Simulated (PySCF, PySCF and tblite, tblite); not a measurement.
# C₄H₈Se: a scan of pseudorotation, part 3 of 3

PySCF and tblite. Atoms count from 0. Earlier steps stand in the parts before.

### Step 15. Couplings, coordinate held at 72.4: B3LYP/pcseg-1+pcJ-1

What the job is given:

```
{"job": {"kind": "j", "xc": "B3LYP", "basis": {"default": "pcseg-1", "H": "pcJ-1"}, "nuclei": ["H"], "every": 4, "pop": false}, "charge": 0, "multiplicity": 1}
C      0.733392    -0.620199     0.480073
C     -0.734304    -0.733143     0.063982
C     -1.342191     0.659558    -0.136784
Se     0.117978     1.995320    -0.136461
C      1.365581     0.490000    -0.337179
H      0.792682    -0.362890     1.540106
H      1.256431    -1.565577     0.326216
H     -0.791397    -1.283119    -0.878151
H     -1.300758    -1.289922     0.810710
H     -2.019129     0.936265     0.672130
H     -1.880531     0.741321    -1.080422
H      2.347194     0.788557     0.027772
H      1.429897     0.235187    -1.396567
```

Standard output:

```text
coarse grid: 47832 points
cycle   1  E = -2558.5149923518  dE = -5.404e-01  |g| = 2.985e-01  |ddm| = 3.245e+00
cycle   2  E = -2558.5068266200  dE =  8.166e-03  |g| = 3.604e-01  |ddm| = 6.988e-01
cycle   3  E = -2558.5404061786  dE = -3.358e-02  |g| = 5.747e-02  |ddm| = 3.791e-01
cycle   4  E = -2558.5413105422  dE = -9.044e-04  |g| = 2.086e-02  |ddm| = 1.114e-01
cycle   5  E = -2558.5414284045  dE = -1.179e-04  |g| = 6.020e-03  |ddm| = 3.214e-02
cycle   6  E = -2558.5414371794  dE = -8.775e-06  |g| = 1.198e-03  |ddm| = 6.559e-03
final grid: 100888 points
cycle   7  E = -2558.5414468244  dE =  1.188e-07  |g| = 1.404e-03  |ddm| = 3.314e-03
cycle   8  E = -2558.5414465144  dE =  3.100e-07  |g| = 1.791e-03  |ddm| = 3.245e-03
cycle   9  E = -2558.5414473237  dE = -8.094e-07  |g| = 1.117e-04  |ddm| = 1.710e-03
cycle  10  E = -2558.5414473273  dE = -3.620e-09  |g| = 1.967e-05  |ddm| = 1.823e-04
cycle  11  E = -2558.5414473275  dE = -1.041e-10  |g| = 3.743e-06  |ddm| = 2.177e-05
converged SCF energy = -2558.5414473275

Indirect spin-spin couplings (Hz)
  i      j    bonds     total        FC       PSO       DSO        SD
  5 H    6 H    2    -12.883   -12.875     1.885    -1.893         -
  5 H    7 H    3     13.177    13.812     1.810    -2.444         -
  5 H    8 H    3      8.524     8.100     0.033     0.391         -
  5 H   10 H    4     -1.181    -0.565     1.237    -1.853         -
  5 H   11 H    3      5.790     5.225     0.195     0.370         -
  5 H   12 H    3     13.770    14.393     1.826    -2.449         -
  6 H    7 H    3      6.942     6.611     0.030     0.301         -
  6 H    8 H    3      0.779     0.838     0.647    -0.707         -
  6 H    9 H    4     -1.113    -0.647     1.209    -1.675         -
  6 H   10 H    4     -0.417    -0.015     1.104    -1.505         -
  6 H   11 H    3      1.906     1.743     0.622    -0.459         -
  6 H   12 H    3      4.334     3.954     0.318     0.063         -
  7 H    8 H    2    -12.830   -12.736     1.885    -1.980         -
  7 H    9 H    3      8.009     8.450     1.529    -1.970         -
  7 H   10 H    3     13.799    13.055    -0.256     1.000         -
  7 H   11 H    4     -0.876    -0.443     1.120    -1.554         -
  7 H   12 H    4      0.465    -0.257    -0.594     1.317         -
  8 H    9 H    3     12.107    11.446    -0.143     0.803         -
  8 H   10 H    3      2.395     2.612     1.179    -1.395         -
  8 H   11 H    4      0.438     0.930     1.254    -1.746         -
  8 H   12 H    4     -0.736    -0.336     1.193    -1.593         -
  9 H   10 H    2    -10.653   -11.204     2.025    -1.475         -
  9 H   11 H    4     -1.298    -0.108     1.004    -2.194         -
  9 H   12 H    4     -1.217    -0.246     1.094    -2.066         -
 10 H   11 H    4     -1.657    -0.485     1.083    -2.254         -
 10 H   12 H    4      0.154     0.057     0.013     0.084         -
 11 H   12 H    2    -10.283   -10.784     2.034    -1.534         -
```

It took 17 s on 1 thread of Arm Neoverse V2, shared host; peak memory 0.81 GiB.

This run: HOMO -5.62 eV, LUMO 0.19 eV; dipole 1.89 D.

### Step 16. Couplings, coordinate held at 143.6: B3LYP/pcseg-1+pcJ-1

What the job is given:

```
{"job": {"kind": "j", "xc": "B3LYP", "basis": {"default": "pcseg-1", "H": "pcJ-1"}, "nuclei": ["H"], "every": 4, "pop": false}, "charge": 0, "multiplicity": 1}
C      0.746511    -0.607985     0.382482
C     -0.720728    -0.795843    -0.005234
C     -1.373801     0.572418    -0.025909
Se    -0.153261     1.665306    -1.111245
C      1.330705     0.628587    -0.309154
H      0.806780    -0.470011     1.464284
H      1.325376    -1.494972     0.125547
H     -0.782585    -1.237004    -1.002586
H     -1.225489    -1.461537     0.697158
H     -1.434853     1.012186     0.971081
H     -2.360025     0.569998    -0.487098
H      1.863444     1.274851     0.387945
H      2.005683     0.365671    -1.124413
```

Standard output:

```text
coarse grid: 47832 points
cycle   1  E = -2558.5149340634  dE = -5.394e-01  |g| = 2.990e-01  |ddm| = 3.245e+00
cycle   2  E = -2558.5066780136  dE =  8.256e-03  |g| = 3.613e-01  |ddm| = 6.994e-01
cycle   3  E = -2558.5404187520  dE = -3.374e-02  |g| = 5.748e-02  |ddm| = 3.799e-01
cycle   4  E = -2558.5413237586  dE = -9.050e-04  |g| = 2.090e-02  |ddm| = 1.115e-01
cycle   5  E = -2558.5414420794  dE = -1.183e-04  |g| = 6.027e-03  |ddm| = 3.215e-02
cycle   6  E = -2558.5414508748  dE = -8.795e-06  |g| = 1.199e-03  |ddm| = 6.567e-03
final grid: 100888 points
cycle   7  E = -2558.5414318819  dE =  1.251e-07  |g| = 1.430e-03  |ddm| = 3.452e-03
cycle   8  E = -2558.5414315642  dE =  3.177e-07  |g| = 1.819e-03  |ddm| = 3.309e-03
cycle   9  E = -2558.5414323996  dE = -8.354e-07  |g| = 1.111e-04  |ddm| = 1.746e-03
cycle  10  E = -2558.5414324032  dE = -3.592e-09  |g| = 1.940e-05  |ddm| = 1.829e-04
cycle  11  E = -2558.5414324033  dE = -1.082e-10  |g| = 3.747e-06  |ddm| = 2.092e-05
converged SCF energy = -2558.5414324033

Indirect spin-spin couplings (Hz)
  i      j    bonds     total        FC       PSO       DSO        SD
  5 H    6 H    2    -12.810   -12.714     1.887    -1.983         -
  5 H    7 H    3     13.181    13.816     1.811    -2.447         -
  5 H    8 H    3      6.959     6.623     0.022     0.313         -
  5 H    9 H    4      0.474    -0.256    -0.605     1.335         -
  5 H   10 H    4     -0.867    -0.435     1.120    -1.552         -
  5 H   11 H    3     13.800    13.055    -0.259     1.004         -
  5 H   12 H    3      8.020     8.462     1.531    -1.973         -
  6 H    7 H    3      8.500     8.079     0.038     0.383         -
  6 H    8 H    3      0.790     0.848     0.643    -0.701         -
  6 H    9 H    4     -0.731    -0.332     1.194    -1.593         -
  6 H   10 H    4      0.439     0.931     1.256    -1.748         -
  6 H   11 H    3      2.378     2.594     1.178    -1.394         -
  6 H   12 H    3     12.082    11.421    -0.144     0.804         -
  7 H    8 H    2    -12.852   -12.844     1.885    -1.894         -
  7 H    9 H    3     13.734    14.358     1.827    -2.451         -
  7 H   10 H    3      5.775     5.208     0.193     0.373         -
  7 H   11 H    4     -1.180    -0.564     1.237    -1.853         -
  8 H    9 H    3      4.338     3.957     0.317     0.064         -
  8 H   10 H    3      1.913     1.751     0.621    -0.459         -
  8 H   11 H    4     -0.423    -0.023     1.103    -1.503         -
  8 H   12 H    4     -1.111    -0.646     1.208    -1.673         -
  9 H   10 H    2    -10.235   -10.732     2.037    -1.540         -
  9 H   11 H    4      0.162     0.060     0.010     0.093         -
  9 H   12 H    4     -1.216    -0.247     1.094    -2.063         -
 10 H   11 H    4     -1.651    -0.483     1.083    -2.251         -
 10 H   12 H    4     -1.286    -0.098     1.006    -2.193         -
 11 H   12 H    2    -10.523   -11.066     2.029    -1.486         -
```

It took 17 s on 1 thread of Arm Neoverse V2, shared host; peak memory 0.81 GiB.

In short: HOMO -5.62 eV, LUMO 0.19 eV; dipole 1.89 D.

### Step 17. Couplings, coordinate held at 216.1: B3LYP/pcseg-1+pcJ-1

What the job is given:

```
{"job": {"kind": "j", "xc": "B3LYP", "basis": {"default": "pcseg-1", "H": "pcJ-1"}, "nuclei": ["H"], "every": 4, "pop": false}, "charge": 0, "multiplicity": 1}
C      0.799577    -0.733901     0.107914
C     -0.734932    -0.739907     0.247540
C     -1.335594     0.586000    -0.226974
Se     0.004700     1.490148    -1.347138
C      1.298683     0.685403    -0.109054
H      1.275795    -1.170237     0.987331
H      1.081011    -1.336786    -0.757407
H     -1.145391    -1.563797    -0.336173
H     -1.022224    -0.899009     1.288462
H     -1.542483     1.254376     0.611062
H     -2.249768     0.453327    -0.803213
H      1.280163     1.273464     0.810944
H      2.296396     0.721066    -0.542720
```

Standard output:

```text
coarse grid: 47832 points
cycle   1  E = -2558.5123993355  dE = -5.386e-01  |g| = 2.997e-01  |ddm| = 3.240e+00
cycle   2  E = -2558.5036200235  dE =  8.779e-03  |g| = 3.642e-01  |ddm| = 7.123e-01
cycle   3  E = -2558.5379623142  dE = -3.434e-02  |g| = 5.795e-02  |ddm| = 3.852e-01
cycle   4  E = -2558.5388745899  dE = -9.123e-04  |g| = 2.120e-02  |ddm| = 1.112e-01
cycle   5  E = -2558.5389959521  dE = -1.214e-04  |g| = 6.109e-03  |ddm| = 3.275e-02
cycle   6  E = -2558.5390050139  dE = -9.062e-06  |g| = 1.228e-03  |ddm| = 6.889e-03
final grid: 100888 points
cycle   7  E = -2558.5389731820  dE =  1.264e-07  |g| = 1.497e-03  |ddm| = 3.664e-03
cycle   8  E = -2558.5389728380  dE =  3.441e-07  |g| = 1.904e-03  |ddm| = 3.593e-03
cycle   9  E = -2558.5389737535  dE = -9.156e-07  |g| = 1.105e-04  |ddm| = 1.872e-03
cycle  10  E = -2558.5389737571  dE = -3.603e-09  |g| = 2.036e-05  |ddm| = 1.947e-04
cycle  11  E = -2558.5389737572  dE = -1.060e-10  |g| = 4.398e-06  |ddm| = 2.197e-05
converged SCF energy = -2558.5389737572

Indirect spin-spin couplings (Hz)
  i      j    bonds     total        FC       PSO       DSO        SD
  5 H    6 H    2    -13.350   -13.324     1.879    -1.905         -
  5 H    7 H    3      1.369     1.664     1.080    -1.376         -
  5 H    8 H    3     10.150     9.722    -0.192     0.620         -
  5 H    9 H    4     -0.575    -0.431     0.698    -0.843         -
  5 H   10 H    4     -1.087    -0.561     1.278    -1.805         -
  5 H   11 H    3      6.439     5.968     0.176     0.295         -
  5 H   12 H    3      1.217     1.108     0.714    -0.605         -
  6 H    7 H    3     14.159    13.503    -0.338     0.994         -
  6 H    8 H    3      7.497     8.027     1.559    -2.088         -
  6 H    9 H    4     -1.068    -0.465     1.275    -1.878         -
  6 H   10 H    4     -0.559    -0.272     0.725    -1.012         -
  6 H   11 H    3     14.189    14.785     1.793    -2.389         -
  6 H   12 H    3      7.488     6.853     0.065     0.570         -
  7 H    8 H    2    -13.220   -13.138     1.889    -1.971         -
  7 H    9 H    3     10.299    10.781     1.606    -2.088         -
  7 H   10 H    3     11.549    10.859    -0.127     0.817         -
  7 H   11 H    4     -0.985    -0.488     1.269    -1.766         -
  8 H    9 H    3     12.185    11.476    -0.200     0.908         -
  8 H   10 H    3      1.374     1.505     1.060    -1.191         -
  8 H   12 H    4     -1.214    -0.730     1.200    -1.685         -
  9 H   10 H    2    -11.294   -11.847     2.009    -1.456         -
  9 H   11 H    4      0.764    -0.015    -0.638     1.417         -
  9 H   12 H    4     -1.398    -0.486     0.996    -1.908         -
 10 H   11 H    4     -1.286    -0.428     1.017    -1.875         -
 10 H   12 H    4     -0.571     0.761     1.157    -2.489         -
 11 H   12 H    2    -10.749   -11.264     2.021    -1.506         -
```

It took 17 s on 1 thread of Arm Neoverse V2, shared host; peak memory 0.81 GiB.

Key values: HOMO -5.68 eV, LUMO 0.18 eV; dipole 1.80 D.

### Step 18. Couplings, coordinate held at 288: B3LYP/pcseg-1+pcJ-1

What the job is given:

```
{"job": {"kind": "j", "xc": "B3LYP", "basis": {"default": "pcseg-1", "H": "pcJ-1"}, "nuclei": ["H"], "every": 4, "pop": false}, "charge": 0, "multiplicity": 1}
C      0.720773    -0.740695    -0.033947
C     -0.706960    -0.583175     0.477408
C     -1.375634     0.481129    -0.375612
Se    -0.018988     1.897734    -0.642882
C      1.365840     0.634119    -0.005169
H      1.290450    -1.439497     0.580831
H      0.697028    -1.119807    -1.057874
H     -1.259653    -1.522489     0.416215
H     -0.685211    -0.263386     1.521451
H     -2.254649     0.918478     0.095118
H     -1.646514     0.097368    -1.360619
H      1.638726     0.930448     1.009014
H      2.239894     0.712316    -0.649972
```

Standard output:

```text
coarse grid: 47832 points
cycle   1  E = -2558.5180391708  dE = -5.370e-01  |g| = 2.982e-01  |ddm| = 3.229e+00
cycle   2  E = -2558.5105735612  dE =  7.466e-03  |g| = 3.575e-01  |ddm| = 6.973e-01
cycle   3  E = -2558.5435271962  dE = -3.295e-02  |g| = 5.682e-02  |ddm| = 3.739e-01
cycle   4  E = -2558.5444147434  dE = -8.875e-04  |g| = 2.077e-02  |ddm| = 1.125e-01
cycle   5  E = -2558.5445328091  dE = -1.181e-04  |g| = 5.976e-03  |ddm| = 3.229e-02
cycle   6  E = -2558.5445414600  dE = -8.651e-06  |g| = 1.159e-03  |ddm| = 6.421e-03
final grid: 100888 points
cycle   7  E = -2558.5445385673  dE =  1.003e-07  |g| = 1.364e-03  |ddm| = 3.079e-03
cycle   8  E = -2558.5445382875  dE =  2.799e-07  |g| = 1.728e-03  |ddm| = 2.973e-03
cycle   9  E = -2558.5445390340  dE = -7.465e-07  |g| = 9.916e-05  |ddm| = 1.569e-03
cycle  10  E = -2558.5445390368  dE = -2.886e-09  |g| = 1.839e-05  |ddm| = 1.686e-04
cycle  11  E = -2558.5445390369  dE = -8.731e-11  |g| = 4.121e-06  |ddm| = 2.028e-05
converged SCF energy = -2558.5445390369

Indirect spin-spin couplings (Hz)
  i      j    bonds     total        FC       PSO       DSO        SD
  5 H    6 H    2    -12.569   -12.514     1.884    -1.939         -
  5 H    7 H    3      1.891     1.857     0.458    -0.425         -
  5 H    8 H    3      4.671     4.433     0.268    -0.030         -
  5 H    9 H    4      0.391     0.882     1.278    -1.768         -
  5 H   10 H    4     -0.817    -0.460     1.112    -1.469         -
  5 H   11 H    3      6.245     5.768     0.160     0.316         -
  5 H   12 H    3      1.124     1.048     0.744    -0.668         -
  6 H    7 H    3      4.690     4.450     0.265    -0.025         -
  6 H    8 H    3     13.901    14.564     1.869    -2.533         -
  6 H    9 H    4     -0.691    -0.205     1.156    -1.642         -
  6 H   10 H    4      0.609    -0.235    -0.723     1.566         -
  6 H   11 H    3     13.439    14.043     1.791    -2.395         -
  6 H   12 H    3      7.783     7.196     0.087     0.500         -
  7 H    8 H    2    -12.646   -12.594     1.879    -1.931         -
  7 H    9 H    3      1.121     1.045     0.745    -0.669         -
  7 H   10 H    3      6.257     5.782     0.163     0.312         -
  7 H   11 H    4     -0.819    -0.463     1.111    -1.468         -
  7 H   12 H    4      0.385     0.876     1.277    -1.767         -
  8 H    9 H    3      7.775     7.185     0.083     0.507         -
  8 H   10 H    3     13.420    14.024     1.791    -2.394         -
  8 H   11 H    4      0.603    -0.235    -0.717     1.555         -
  8 H   12 H    4     -0.698    -0.212     1.155    -1.642         -
  9 H   10 H    2     -9.551   -10.054     2.043    -1.540         -
  9 H   11 H    4     -1.071    -0.397     0.641    -1.315         -
  9 H   12 H    4     -1.488    -0.169     1.155    -2.474         -
 10 H   11 H    4     -0.585     0.416     1.136    -2.137         -
 10 H   12 H    4     -1.068    -0.394     0.640    -1.314         -
 11 H   12 H    2     -9.601   -10.106     2.041    -1.536         -
```

Run time: 16 s. Hardware: 1 thread of Arm Neoverse V2, shared host; peak memory 0.81 GiB.

Key values: HOMO -5.59 eV, LUMO 0.31 eV; dipole 1.98 D.

### Step 19. The scan in numbers

What the job is given:

```
{"job": {"smiles": "C1CC[Se]C1", "charge": 0, "mult": 1, "motion": "pseudorotation", "what": "5-membered ring", "atoms": [0, 1, 2, 3, 4], "ring": [0, 1, 2, 3, 4], "study": "scan", "drives": [{"terms": [["phase", [0, 1, 2, 3, 4], 1]], "values": [0, 18, 36, 54, 72, 90, 108, 126, 144, 162, 180, 198, 216, 234, 252, 270, 288, 306, 324, 342], "periodic": true}], "seed": 756, "jobs": [{"kind": "nmr", "xc": "revPBE", "basis": "pcSseg-1", "solvent": "water", "every": 2}, {"kind": "j", "xc": "B3LYP", "basis": {"default": "pcseg-1", "H": "pcJ-1"}, "nuclei": ["H"], "every": 4}], "xc": "revPBE", "basis": "pcSseg-1", "kind": "scan"}, "charge": 0, "multiplicity": 1}
C      0.742895    -0.532294     0.481508
C     -0.669859    -0.787552    -0.031501
C     -1.404480     0.541624    -0.009092
Se    -0.106315     1.891577    -0.651851
C      1.341769     0.569767    -0.375034
H      0.696060    -0.209141     1.523638
H      1.357042    -1.432676     0.426488
H     -0.620289    -1.168128    -1.053946
H     -1.192332    -1.521094     0.584841
H     -1.696694     0.823414     1.004010
H     -2.281261     0.558604    -0.654696
H      2.188896     1.066782     0.095265
H      1.640182     0.199604    -1.357358
```

Standard output:

```text
coordinate    xTB      DFT (kcal/mol)
   359.90    3.349    3.503
    18.00    3.486        -
    36.10    3.349    3.504
    54.20    2.854        -
    72.40    1.848    2.002
    90.40    0.606        -
   108.00    0.000    0.003
   125.60    0.610        -
   143.60    1.849    2.021
   161.80    2.854        -
   179.90    3.349    3.513
   198.00    3.484        -
   216.10    3.349    3.517
   234.20    2.854        -
   252.40    1.848    1.997
   270.40    0.606        -
   288.00    0.000    0.000
   305.60    0.609        -
   323.60    1.848    2.019
   341.80    2.854        -
```

Shieldings (ppm) of atoms that vary much, hydrogens weighed ten times:

```
coordinate (°)  DFT energy (kcal/mol)   Se3     C1     C0     H5     H6
         359.9                   3.50  1499  145.3  151.1  29.62  29.62
          36.1                   3.50  1499  151.2  145.4  29.75  29.32
          72.4                   2.00  1504  149.8  141.7  29.87  29.30
         108.0                   0.00  1548  144.7  144.7  30.13  29.32
         143.6                   2.02  1503  141.7  149.8  29.94  29.39
         179.9                   3.51  1498  145.3  151.2  29.62  29.62
         216.1                   3.52  1499  151.2  145.3  29.32  29.74
         252.4                   2.00  1504  149.8  141.7  29.29  29.87
         288.0                   0.00  1547  144.7  144.7  29.32  30.13
         323.6                   2.02  1504  141.7  149.8  29.39  29.94
```

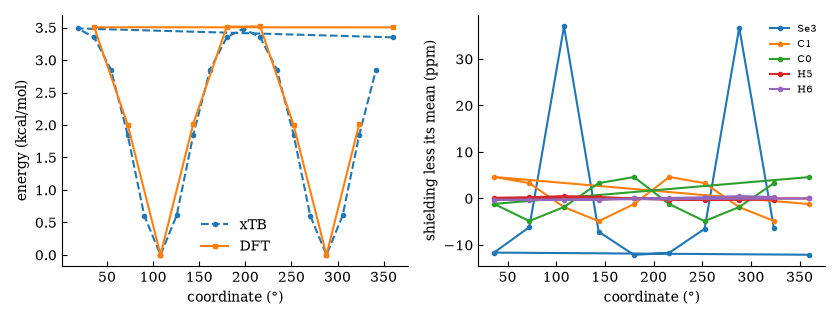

Energy and shieldings along the coordinate.

Couplings (Hz) that vary most:

```
coordinate (°)  H6–H8  H6–H11  H8–H10  H5–H12  H7–H9  H5–H7
         359.9    7.5     1.4    14.2    10.3    1.2    1.4
          72.4    0.8     1.9     2.4    13.8    8.0   13.2
         143.6    0.8     2.4     1.9     8.0   13.7   13.2
         216.1    7.5    14.2     1.4     1.2   10.3    1.4
         288.0   13.9    13.4    13.4     1.1    1.1    1.9
```

### Step 20. What came out

What follows sums up all 3 parts.

| quantity | value |
| --- | --- |
| energy range along the scan | DFT 3.52, xTB 3.49 kcal/mol |
| range of σ(Se3) | 1498 to 1548 ppm |

In words: The coupling H6–H8 swings from 0.8 to 13.9 Hz along the coordinate. The DFT energy changes by 3.52 kcal/mol over the points computed, against kT of 0.59 kcal/mol at 298 K.
